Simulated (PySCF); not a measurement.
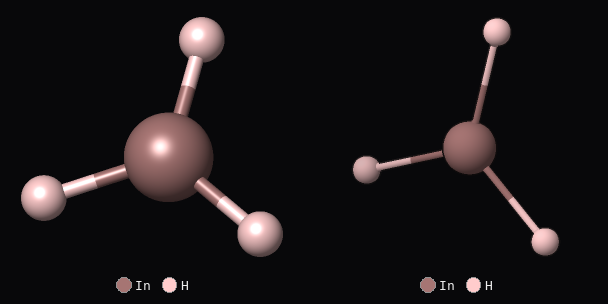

The same structure drawn twice, from different directions.

The computed structure is the end point of a PBE0/x2c-TZVP (spin-free X2C) optimisation.

**Count the atoms of each element.**

InH3, 4 atoms: 1 indium and 3 hydrogen.

**How many bonds of each kind are drawn?**

3 In–H. Sticks follow a distance rule.

**Give the symmetry (Schoenflies symbol).**

D3h.

**How many sets of symmetry-equivalent atoms are there?**

2: 1 In, 3 H.

Cost: the calculation behind this (4 atoms in its input) took 8.7 s (wall time) on 4 threads (processor not recorded).
